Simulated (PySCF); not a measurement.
# BOCl: structure of the singlet

Aim: relax BOCl as a singlet from a linear start, check by its vibrations whether the end is a minimum, and collect its spectrum and constants.

The runs use PySCF 2.14.0; PBE0, basis B def2-TZVP, O def2-TZVP, Cl def2-TZVP, no relativity, density fitting.

### Step 1. The system as given

3 atoms, charge 0, spin multiplicity 1.

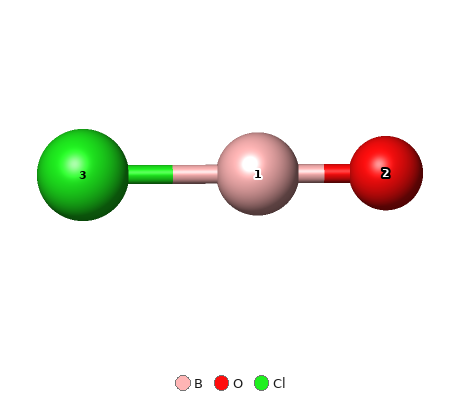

The starting geometry (boron pink, oxygen red, chlorine green); atoms are numbered from 1 in the order of the file.

```xyz
3
charge 0 multiplicity 1
B     0.0000    0.0000    0.0000
O     0.0000    0.0000   -1.3500
Cl    0.0000    0.0000    1.8400
```

### Step 2. First SCF at the start

The steps below are one call of a driver around PySCF. For each, scf.py gives the equivalent set-up of the SCF; relaxations use the driver's own optimiser. After this first run the driver tries any further starts and a stability analysis.

scf.py reads:

```python
from pyscf import gto, scf, dft
mol = gto.M(atom='''
B      0.000000     0.000000     0.000000
O      0.000000     0.000000    -1.350000
Cl     0.000000     0.000000     1.840000''',
    basis={'B': 'def2-TZVP', 'O': 'def2-TZVP', 'Cl': 'def2-TZVP'},
    charge=0, spin=0)
mf = dft.RKS(mol, xc='PBE0')
mf.grids.atom_grid = (50, 194)
aux = {'B': 'def2-universal-JKFIT', 'O': 'def2-universal-JKFIT', 'Cl': 'def2-universal-JKFIT'}
mf = mf.density_fit(auxbasis=aux)
mf.conv_tol = 1e-08
mf.diis_space = 10
mf.max_cycle = 60
mf.init_guess = 'minao'
mf.verbose = 4
mf.kernel()
```

On the command line:

```sh
> OMP_NUM_THREADS=2 python axn.py task.json out
```

What it wrote:

```text
init E= -560.117412626495
  HOMO = -0.386745561517371  LUMO = -0.0867173223192343  gap/eV = 8.16418
cycle= 1 E= -559.920329909823  delta_E= 0.197  |g|= 0.894  |ddm|= 1.65
  HOMO = -0.239471099712001  LUMO = -0.0730406612456562  gap/eV = 4.52880
cycle= 2 E= -557.853767571661  delta_E= 2.07  |g|= 3.03  |ddm|= 1.83
  HOMO = -0.347775494563208  LUMO = -0.0480065039757264  gap/eV = 8.15713
cycle= 3 E= -560.097024467861  delta_E= -2.24  |g|= 0.113  |ddm|=  1.5
  HOMO = -0.345246559028521  LUMO = -0.0595410414894494  gap/eV = 7.77444
cycle= 4 E= -560.098038719412  delta_E= -0.00101  |g|= 0.107  |ddm|= 0.168
  HOMO = -0.353114182518698  LUMO = -0.0575086919448129  gap/eV = 8.04384
cycle= 5 E= -560.100616010891  delta_E= -0.00258  |g|= 0.0273  |ddm|= 0.076
  HOMO = -0.352813916592707  LUMO = -0.0547129154833017  gap/eV = 8.11174
cycle= 6 E= -560.100770023004  delta_E= -0.000154  |g|= 0.00988  |ddm|= 0.0148
  HOMO = -0.353934399299264  LUMO = -0.0550982768232801  gap/eV = 8.13175
cycle= 7 E= -560.10078800592  delta_E= -1.8e-05  |g|= 0.00314  |ddm|= 0.004
  HOMO = -0.354112856228544  LUMO = -0.0550673010115639  gap/eV = 8.13744
cycle= 8 E= -560.10078995478  delta_E= -1.95e-06  |g|= 0.000525  |ddm|= 0.00128
  HOMO = -0.354126432263685  LUMO = -0.05504464740355  gap/eV = 8.13843
cycle= 9 E= -560.100790010778  delta_E= -5.6e-08  |g|= 3.95e-05  |ddm|= 0.000262
  HOMO = -0.354133789913062  LUMO = -0.0550487880163472  gap/eV = 8.13852
cycle= 10 E= -560.10079001106  delta_E= -2.82e-10  |g|= 6.81e-06  |ddm|= 2.88e-05
  HOMO = -0.354132320378251  LUMO = -0.0550494475860698  gap/eV = 8.13846
Extra cycle  E= -560.100790011022  delta_E= 3.82e-11  |g|= 1.57e-05  |ddm|= 1.06e-05
converged SCF energy = -560.100790011022
```

This step, with its further starts and checks, took 3.3 s on 2 threads of Arm Neoverse V2, shared host.

No lower closed-shell solution turned up in the test of internal stability.

### Step 3. Linear start, singlet: relaxation

The program finds C∞v symmetry in the start, which this walk keeps.

scf.py: that of step 2 with these lines changed.

```diff
@@ -3,3 +3,3 @@
-B      0.000000     0.000000     0.000000
-O      0.000000     0.000000    -1.350000
-Cl     0.000000     0.000000     1.840000''',
+B      0.000000     0.000000    -0.689809
+O      0.000000     0.000000    -2.039809
+Cl     0.000000     0.000000     1.150191''',
@@ -15 +14,0 @@
-mf.init_guess = 'minao'
```

The optimiser's trace:

| step | energy (Eh) | change (kJ/mol) | largest symmetric gradient (Eh/bohr) |
| --- | --- | --- | --- |
| 0 | -560.100790 | 0.00 | 0.16815 |
| 1 | -560.134280 | -87.93 | 0.11839 |
| 2 | -560.138678 | -99.47 | 0.04347 |
| 3 | -560.139534 | -101.72 | 0.00510 |
| 4 | -560.139547 | -101.76 | 0.00123 |
| 5 | -560.139549 | -101.76 | 0.00018 |

The walk took 4.5 s.

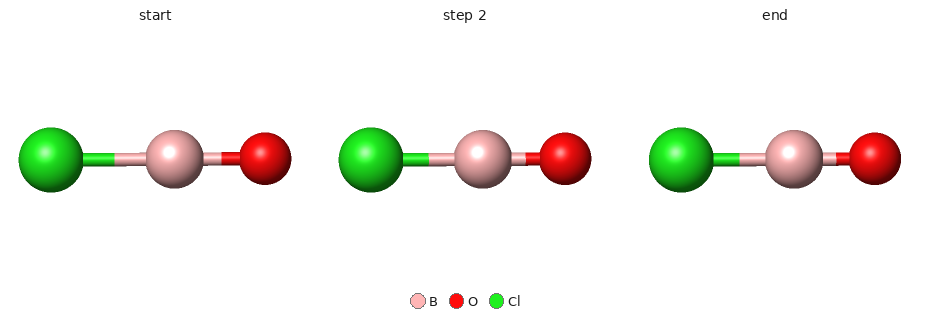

Start and end of the relaxation, with a step between.

End point (C∞v, 5 steps, 101.8 kJ/mol gained): B–Cl 1.681 Å, B–O 1.204 Å; Cl–B–O 180.0°.

### Step 4. Frequencies

The point is checked on the finer grid, and tightened if its gradient asks for it. The Hessian and the dipole derivatives come from central differences of analytic gradients, with steps of 0.02 bohr.

scf.py: that of step 3 with these lines changed.

```diff
@@ -3,3 +3,3 @@
-B      0.000000     0.000000    -0.689809
-O      0.000000     0.000000    -2.039809
-Cl     0.000000     0.000000     1.150191''',
+B     -0.000000    -0.000000    -0.637666
+O     -0.000000     0.000000    -1.841374
+Cl     0.000000     0.000000     1.042930''',
@@ -9 +9 @@
-mf.grids.atom_grid = (50, 194)
+mf.grids.atom_grid = (75, 302)
@@ -12 +12 @@
-mf.conv_tol = 1e-08
+mf.conv_tol = 1e-10
```

This SCF starts from the last density.

SCF at the final geometry:

```text
init E= -560.139546613111
  HOMO = -0.365722092843179  LUMO = -0.00423123945665723  gap/eV = 9.83667
cycle= 1 E= -560.13954661311  delta_E= 6.82e-13  |g|= 3.24e-06  |ddm|= 3.47e-06
  HOMO = -0.365722163231495  LUMO = -0.00423099458826114  gap/eV = 9.83668
Extra cycle  E= -560.139546613106  delta_E= 3.64e-12  |g|= 5.18e-06  |ddm|= 4.64e-06
converged SCF energy = -560.139546613106
```

The whole step took 15 s.

Geometry: C∞v; B–Cl 1.681 Å, B–O 1.204 Å; Cl–B–O 180.0°.

Modes, for the most abundant isotopes:

```
symmetry  ω (cm⁻¹)  IR (km/mol)
       π       417         66.6
      σ+       700         10.9
      σ+      2028          334
```

Every mode is real; the point is a minimum.

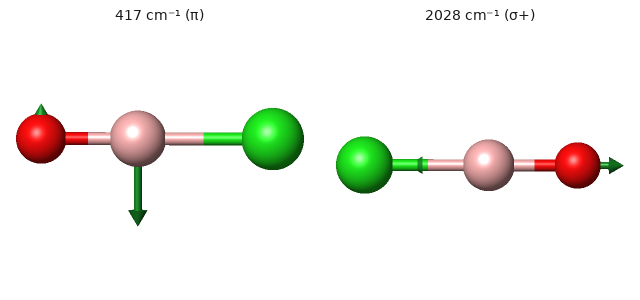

How the atoms move in 2 of the modes.

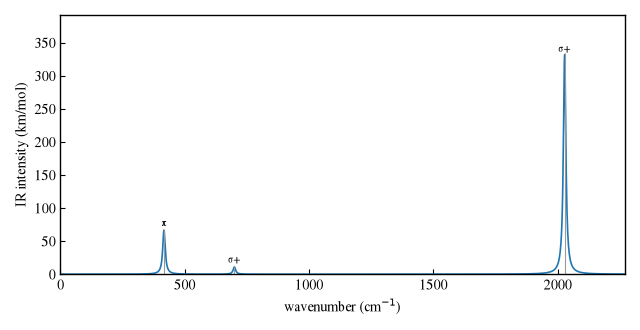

The harmonic infrared spectrum (widths in cm⁻¹). Lines are broadened to a width of 12 cm⁻¹ (Lorentzian).

Properties at this point:

* Dipole moment: 2.78 D
* Highest occupied level: -9.95 eV
* Lowest empty level: -0.12 eV
* Rotational constants: 0.1742 cm⁻¹
* Zero-point energy: 21.3 kJ/mol
* Principal polarisabilities: 19.5, 19.5, 37.9 bohr³
* Atomisation energy without zero-point energy: 1327 kJ/mol
* Principal traceless quadrupole moments about the centre of mass: -5.54, 2.77, 2.77 D Å
* Entropy at 298.15 K and 1 bar: 236.4 J/(mol K)
* Heat capacity Cp at 298.15 K: 44.6 J/(mol K)
* Enthalpy at 298.15 K above 0 K: 10.51 kJ/mol
* Rotational symmetry number: 1

Populations by atom (charges in e):

```tsv
atom	Mulliken	Löwdin	polar tensor	Mayer order to B1
B1	0.21	-0.96	0.91	–
O2	-0.18	0.24	-0.68	2.44
Cl3	-0.03	0.72	-0.23	1.35
```

Outer orbital energies (eV). occupied: -27.89, -25.21, -14.49, -12.05, -11.78, -11.78, -9.95, -9.95; empty: -0.12, 0.41, 0.41, 2.26.

Mulliken populations on B1: s 2.74, p 1.80, d 0.21, f 0.04.

### Step 5. Results

```
                                 quantity                                     value
                                  minimum                              singlet, C∞v
                                 geometry  B–Cl 1.681 Å, B–O 1.204 Å; Cl–B–O 180.0°
                       wavenumbers (cm⁻¹)              417 (π), 700 (σ+), 2028 (σ+)
                            dipole moment                                    2.78 D
     highest occupied, lowest empty level                           -9.95, -0.12 eV
                polar-tensor charge of B1                                   +0.91 e
                        zero-point energy                               21.3 kJ/mol
                      entropy at 298.15 K                           236.4 J/(mol K)
atomisation energy (no zero-point energy)                               1327 kJ/mol
```

In words: The molecule stays C∞v, as typed, and the end point is a minimum. The strongest infrared band lies at 2028 cm⁻¹ (σ+). Other starts or spin states, not run here, may lie lower.

The search up to here took 23 s.
